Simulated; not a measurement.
# Simulated STM of Ta(100)-c(2x2)-Pb, hollow site, part 3 of 3

Aim: Tersoff-Hamann images and vacuum spectra of Ta(100)-c(2x2)-Pb, hollow site.

Plane-wave DFT, PBEsol, built-in PAW (the session's first sound run).

So far, work function, upper face (eV): step 2 (relaxation, PBEsol) 4.56; step 3 (images and spectra, PBEsol) 4.59; step 4 (another functional: hamiltonian.xc = "rpbe") 4.39.

## 5. Another functional: hamiltonian.xc = "lda"

This step: plane-wave DFT, LDA, built-in PAW; Tersoff-Hamann images, but for the change named below.

The geometry is kept and the functional is LDA; other changes against the main runs: but for the change named below files.

input.yaml

```yaml
crystal:
  lattice:
    - [4.6810468915, 0.0, 0.0]
    - [0.0, 4.6810468915, 0.0]
    - [0.0, 0.0, 25.835169068]
  atoms:
    - { symbol: Ta, position: [0.0, 0.0, 0.3290088785] }
    - { symbol: Ta, position: [0.5, 0.5, 0.3290088785] }
    - { symbol: Ta, position: [0.0, 0.5, 0.3930688424] }
    - { symbol: Ta, position: [0.5, 0.0, 0.3930688424] }
    - { symbol: Ta, position: [0.0, 0.0, 0.4552918654] }
    - { symbol: Ta, position: [0.5, 0.5, 0.4552918654] }
    - { symbol: Ta, position: [0.0, 0.5, 0.5184709789] }
    - { symbol: Ta, position: [0.5, 0.0, 0.5197072432] }
    - { symbol: Ta, position: [0.0, 0.0, 0.5773761249] }
    - { symbol: Ta, position: [0.5, 0.5, 0.5773761249] }
    - { symbol: Pb, position: [0.5, 0.0, 0.6458269281] }
kpoints:
  mp_grid: { grid: [14, 14, 1] }
hamiltonian:
  xc: lda
scf:
  occupations: { method: fermi_dirac, width: 0.05 }
  convergence: { dr2_threshold: 1.0e-09 }
  n_extra_bands: 23
efield:
  axis: 3
  dipole_correction: true
  ramp_position: 0.97
  ramp_width: 0.06
output:
  band_densities: [{ e_range: [-1.0, 0] }, { e_range: [0, 1.0] }]
  write_potential: true
  write_density: true
  volumetric_format: npy
```

On the command line:

```sh
dft run input.yaml --threads 4 --pin off --max-ram 6144MiB --backend cpu --events-out ev --progress --plain --runs-dir out
```

Numbers of over 12 decimals in the logs are rounded to 6 here.

What it wrote:

```text
[...]
Crystal: 11 atoms, lattice volume = 566.105 Å³
Basis set: ecut = 420 eV, 11039 PW (Γ)
Bands: 95, of which v1, the nominal top of the filled ones, is band 72 counted from 1 (71 counted from 0)
Symmetry: 8 space group operations
[...]
k-points: 36 of 196
[...]
SCF iter   1: F=—  HF=-108421.246831 eV  |F-HF|=—  |Δ(HF+E_count)|=         —  Δρ=7.16e-3  dr2=4.56e0  ethr=1.77e-3  p=-0.054 e·Å  D=-1.74e-2 V/Å  ΔV_dip=0.45 eV  dr2_dipole=1.13e0  V_vac-E_F(+/−)=4.94/4.49 eV  ⟨swp⟩=8.8  Hψ=17449  notcnv=0  defer=70
[...]
SCF iter  10: F=-108421.086835 eV  HF=-108421.086835 eV  |F-HF|=0.00e0  |Δ(HF+E_count)|=   1.62e-9  Δρ=1.28e-7  dr2=2.57e-10  ethr=1.00e-12  p=-0.067 e·Å  D=-2.15e-2 V/Å  ΔV_dip=0.55 eV  dr2_dipole=1.45e-11  V_vac-E_F(+/−)=4.79/4.24 eV  ⟨swp⟩=14.7  Hψ=13108  notcnv=0
SCF 1 converged in 10 iterations: F = -108421.086835 eV  dr2 = 2.57e-10
[...]
SCF converged after 10 iterations
Free energy (F): -108421.086835 eV
[...]
Internal energy: -108421.008978 eV  (E = F + TS)
E sigma→0 (E₀):  -108421.047907 eV
Entropy (-TS):   -0.077857 eV (-7.078 meV/atom)
Fermi energy:    3.657696 eV
Dipole field:    D = -0.021472 V/Å  (p = -0.067176 e·Å, saw-weighted, corrected)
Work function:   Φ+ = 4.7913 eV   Φ− = 4.2366 eV
[...]
--- Band table (eV; the first three rows and the last of 36) ---
  k-point 0: bands = [... 68 lower, 4.1191, 4.1191, 4.2475, 4.2767, 4.2767, 4.4249, 4.4249, 4.6643, ... 19 higher]
  k-point 1: bands = [... 68 lower, 3.9769, 4.0711, 4.1924, 4.1957, 4.2486, 4.2810, 4.3881, 4.6988, ... 19 higher]
  k-point 2: bands = [... 68 lower, 3.7403, 3.8368, 3.9271, 4.0129, 4.0393, 4.1604, 4.4084, 4.5829, ... 19 higher]
  k-point 35: bands = [... 68 lower, 3.2327, 3.2885, 3.3732, 3.3732, 4.0964, 4.1333, 4.1333, 4.2252, ... 19 higher]
--- Band densities, each state counted as filled ---
  window                                       electrons  max residual (eV)  cut levels
  e_range: [-1, 0]                             14.540816             4.5e-6           0
  e_range: [0, 1]                              12.102041             5.0e-4           0
```

Elapsed: 86 s, on 4 threads of Arm Neoverse V1, shared host; peak memory 2.5 GiB.

Numbers from this step:

```yaml
energy_at_zero_smearing: -108421.0479 eV
work_function_upper_face: 4.791 eV
work_function_lower_face: 4.237 eV
dipole_along_the_normal: -0.06718 e·Å
decay_constant_at_minus_1_v: 1.323 Å⁻¹
decay_constant_at_plus_1_v: 1.210 Å⁻¹
step_between_the_vacuum_levels: 0.5547 eV
```

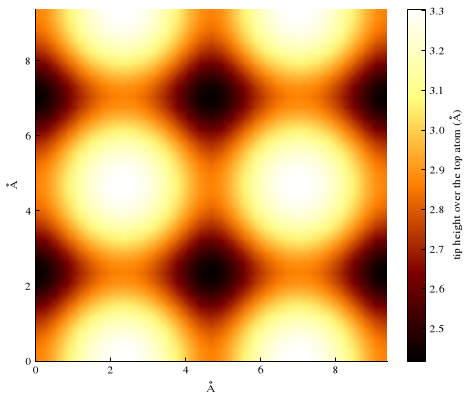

Tip height over the top atom over a1 and a2. Constant current at the density 1.514e-04 e/Å^3, sample bias -1 V. The cell is repeated, with its origin at the lower left corner.

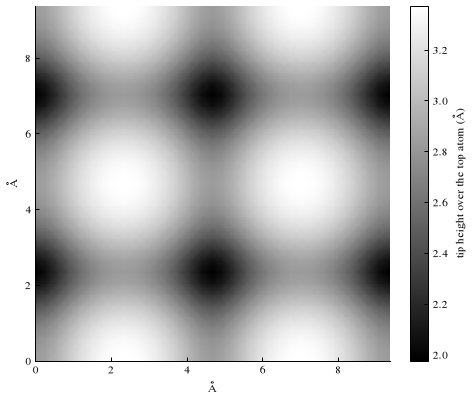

Tip height over the top atom over a1 and a2. Constant current at the density 8.780e-05 e/Å^3, sample bias +1 V. The cell is repeated, with its origin at the lower left corner.

The work function comes to 4.79 eV, +0.20 eV from the first level.

## 6. The same run with other settings

This step: plane-wave DFT, PBEsol, built-in PAW; Tersoff-Hamann images.

A run with a changed input: it repeats the earlier run that gave the images with kpoints.mp_grid.grid from [14, 14, 1] to [3, 3, 1]; its output block differs too.

Edit input.yaml of step 5 so:

```diff
@@ -18,5 +18,5 @@
 kpoints:
-  mp_grid: { grid: [14, 14, 1] }
+  mp_grid: { grid: [3, 3, 1] }
 hamiltonian:
-  xc: lda
+  xc: pbesol
 scf:
```

What it wrote:

```text
[...]
Crystal: 11 atoms, lattice volume = 566.105 Å³
Basis set: ecut = 420 eV, 11039 PW (Γ)
Bands: 95, of which v1, the nominal top of the filled ones, is band 72 counted from 1 (71 counted from 0)
Symmetry: 8 space group operations
[...]
k-points: 3 of 9
[...]
SCF iter   1: F=—  HF=-109813.184622 eV  |F-HF|=—  |Δ(HF+E_count)|=         —  Δρ=7.29e-3  dr2=6.15e0  ethr=1.77e-3  p=-0.054 e·Å  D=-1.74e-2 V/Å  ΔV_dip=0.45 eV  dr2_dipole=2.02e0  V_vac-E_F(+/−)=4.68/4.23 eV  ⟨swp⟩=9.0  Hψ=1459  notcnv=0  defer=3
[...]
SCF iter  11: F=-109812.990635 eV  HF=-109812.990635 eV  |F-HF|=1.46e-10  |Δ(HF+E_count)|=   2.10e-9  Δρ=1.04e-7  dr2=6.98e-11  ethr=1.00e-12  p=-0.066 e·Å  D=-2.12e-2 V/Å  ΔV_dip=0.55 eV  dr2_dipole=2.31e-12  V_vac-E_F(+/−)=4.66/4.11 eV  ⟨swp⟩=2.7  Hψ=532  notcnv=0
SCF 1 converged in 11 iterations: F = -109812.990635 eV  dr2 = 6.98e-11
[...]
SCF converged after 11 iterations
Free energy (F): -109812.990635 eV
[...]
Internal energy: -109812.879430 eV  (E = F + TS)
E sigma→0 (E₀):  -109812.935032 eV
Entropy (-TS):   -0.111205 eV (-10.110 meV/atom)
Fermi energy:    3.820880 eV
Dipole field:    D = -0.021210 V/Å  (p = -0.066356 e·Å, saw-weighted, corrected)
Work function:   Φ+ = 4.6573 eV   Φ− = 4.1093 eV
[...]
--- Band table (eV) ---
  k-point 0: bands = [... 68 lower, 4.2415, 4.2415, 4.4200, 4.4339, 4.4339, 4.5562, 4.5562, 4.8138, ... 19 higher]
  k-point 1: bands = [... 68 lower, 3.1840, 3.2509, 3.2944, 3.4406, 3.4471, 4.0257, 4.1346, 4.3063, ... 19 higher]
  k-point 2: bands = [... 68 lower, 3.4889, 3.5763, 3.7563, 3.7818, 3.8448, 3.9030, 4.1919, 4.3112, ... 19 higher]
--- Band densities, each state counted as filled ---
  window                                       electrons  max residual (eV)  cut levels
  e_range: [-1, 0]                             13.111111             2.3e-6           0
  e_range: [0, 1]                              12.444444             3.7e-4           0
```

Elapsed: 7.6 s, on 4 threads; peak memory 0.99 GiB.

| quantity | this run | earlier run | difference |
| --- | --- | --- | --- |
| work function, upper face (eV) | 4.657 | 4.591 | 0.066 |
| work function, lower face (eV) | 4.109 | 4.087 | 0.022 |
| dipole along the normal (e·Å) | -0.06636 | -0.06105 | -0.0053 |
| decay constant at -1 V (Å⁻¹) | 1.308 | 1.299 | 0.0083 |
| corrugation at -1 V, setpoint from 3 Å (Å) | 1.039 | 0.9273 | 0.11 |
| decay constant at +1 V (Å⁻¹) | 1.276 | 1.176 | 0.099 |
| corrugation at +1 V, setpoint from 3 Å (Å) | 1.490 | 1.459 | 0.031 |

What moves beyond 0.01 in its unit (for the dipole 0.5 % and 5e-5 e·Å, for corrugations under 0.1 Å a tenth of their size): dipole along the normal (-0.00531 e·Å), corrugation at -1 V, setpoint from 3 Å (+0.112 Å), decay constant at +1 V (+0.0995 Å⁻¹), work function, upper face (+0.0663 eV) and corrugation at +1 V, setpoint from 3 Å (+0.031 Å), among others.

The change shows in the results, which are not taken further.

## 7. Varying the input

Another changed input: it repeats the earlier run that gave the images with kpoints.mp_grid.grid from [14, 14, 1] to [11, 11, 1]; its output block differs too.

Edit input.yaml of step 6 so:

```diff
@@ -18,3 +18,3 @@
 kpoints:
-  mp_grid: { grid: [3, 3, 1] }
+  mp_grid: { grid: [11, 11, 1] }
 hamiltonian:
```

What it wrote:

```text
[...]
Crystal: 11 atoms, lattice volume = 566.105 Å³
Basis set: ecut = 420 eV, 11039 PW (Γ)
Bands: 95, of which v1, the nominal top of the filled ones, is band 72 counted from 1 (71 counted from 0)
Symmetry: 8 space group operations
[...]
k-points: 21 of 121
[...]
SCF iter   1: F=—  HF=-109813.165077 eV  |F-HF|=—  |Δ(HF+E_count)|=         —  Δρ=6.92e-3  dr2=5.17e0  ethr=1.77e-3  p=-0.054 e·Å  D=-1.74e-2 V/Å  ΔV_dip=0.45 eV  dr2_dipole=1.32e0  V_vac-E_F(+/−)=4.74/4.29 eV  ⟨swp⟩=8.8  Hψ=10178  notcnv=0  defer=50
[...]
SCF iter  10: F=-109813.014921 eV  HF=-109813.014921 eV  |F-HF|=3.64e-10  |Δ(HF+E_count)|=   1.83e-9  Δρ=2.05e-7  dr2=6.22e-10  ethr=1.00e-12  p=-0.059 e·Å  D=-1.90e-2 V/Å  ΔV_dip=0.49 eV  dr2_dipole=8.39e-11  V_vac-E_F(+/−)=4.59/4.10 eV  ⟨swp⟩=16.0  Hψ=8773  notcnv=0
SCF 1 converged in 10 iterations: F = -109813.014921 eV  dr2 = 6.22e-10
[...]
SCF converged after 10 iterations
Free energy (F): -109813.014921 eV
[...]
Internal energy: -109812.931967 eV  (E = F + TS)
E sigma→0 (E₀):  -109812.973444 eV
Entropy (-TS):   -0.082955 eV (-7.541 meV/atom)
Fermi energy:    3.832383 eV
Dipole field:    D = -0.018964 V/Å  (p = -0.059330 e·Å, saw-weighted, corrected)
Work function:   Φ+ = 4.5879 eV   Φ− = 4.0979 eV
[...]
--- Band table (eV; the first three rows and the last of 21) ---
  k-point 0: bands = [... 68 lower, 4.3206, 4.3206, 4.4562, 4.4562, 4.4632, 4.5922, 4.5922, 4.8625, ... 19 higher]
  k-point 1: bands = [... 68 lower, 4.1160, 4.2245, 4.3207, 4.3411, 4.3594, 4.4065, 4.6148, 4.8424, ... 19 higher]
  k-point 2: bands = [... 68 lower, 3.7556, 3.8696, 3.9117, 4.0465, 4.0965, 4.3291, 4.5312, 4.7674, ... 19 higher]
  k-point 20: bands = [... 68 lower, 3.4509, 3.5455, 3.5943, 3.6801, 4.2084, 4.2654, 4.2750, 4.4556, ... 19 higher]
--- Band densities, each state counted as filled ---
  window                                       electrons  max residual (eV)  cut levels
  e_range: [-1, 0]                             14.661157             5.7e-6           0
  e_range: [0, 1]                              11.619835             4.9e-4           0
```

Run time: 51 s. Hardware: 4 threads; peak memory 2.1 GiB.

| quantity | this run | earlier run | difference |
| --- | --- | --- | --- |
| work function, upper face (eV) | 4.588 | 4.591 | -0.0031 |
| work function, lower face (eV) | 4.098 | 4.087 | 0.011 |
| dipole along the normal (e·Å) | -0.05933 | -0.06105 | 0.0017 |
| decay constant at -1 V (Å⁻¹) | 1.298 | 1.299 | -9.6e-4 |
| corrugation at -1 V, setpoint from 3 Å (Å) | 0.9462 | 0.9273 | 0.019 |
| decay constant at +1 V (Å⁻¹) | 1.179 | 1.176 | 0.0034 |
| corrugation at +1 V, setpoint from 3 Å (Å) | 1.428 | 1.459 | -0.031 |

What moves beyond 0.01 in its unit (for the dipole 0.5 % and 5e-5 e·Å, for corrugations under 0.1 Å a tenth of their size): dipole along the normal (+0.00172 e·Å), corrugation at +1 V, setpoint from 3 Å (-0.031 Å), corrugation at -1 V, setpoint from 3 Å (+0.0189 Å) and work function, lower face (+0.0111 eV).

The change shows in the results, which are not taken further.

## 8. Outcome

```yaml
work_function: 4.59 eV
filled_states_sample_bias_minus_0p3_v_setpoint_the_mean_density_at_3_a: corrugation 0.97 Å, highest over Pb
filled_states_sample_bias_minus_0p3_v_setpoint_the_mean_density_at_4p5_a: corrugation 0.56 Å, highest over Pb
filled_states_sample_bias_minus_1_v_setpoint_the_mean_density_at_3_a: corrugation 0.93 Å, highest over Pb
filled_states_sample_bias_minus_1_v_setpoint_the_mean_density_at_4p5_a: corrugation 0.53 Å, highest over Pb
filled_states_sample_bias_minus_2_v_setpoint_the_mean_density_at_3_a: corrugation 0.96 Å, highest over Pb
filled_states_sample_bias_minus_2_v_setpoint_the_mean_density_at_4p5_a: corrugation 0.56 Å, highest over Pb
empty_states_sample_bias_plus_0p3_v_setpoint_the_mean_density_at_3_a: corrugation 1.0 Å, highest over Pb
empty_states_sample_bias_plus_0p3_v_setpoint_the_mean_density_at_4p5_a: corrugation 0.60 Å, highest over Pb
empty_states_sample_bias_plus_1_v_setpoint_the_mean_density_at_3_a: corrugation 1.5 Å, highest over Pb
empty_states_sample_bias_plus_1_v_setpoint_the_mean_density_at_4p5_a: corrugation 0.81 Å, highest over Pb
empty_states_sample_bias_plus_2_v_setpoint_the_mean_density_at_4p5_a: corrugation 0.74 Å, highest over Pb
```

In words: The bright spots lie over Pb in the filled states and over Pb in the empty states, with corrugations from 0.53 to 1.5 Å. Between 3 and 5 Å the density falls as exp(−2κz) with κ from 0.94 to 1.32 Å⁻¹, so the current drops by a factor of 6.6 to 14 per ångström. The Tersoff-Hamann model takes an s-wave tip and leaves out forces between tip and sample. The in-plane cell was held at the value typed in, not relaxed. Spin-orbit coupling is left out, which matters for the bands of elements this heavy.

[Logs are printed without paths, hosts, clocks, repeated set-up lines and the standing remarks that a program may print on its own settings, such as how far it seeks lower states.]

[Hosts, paths, dates, database ids (printed as entryN), source tags and the programs' standing remarks are cut or masked in the printed files.]
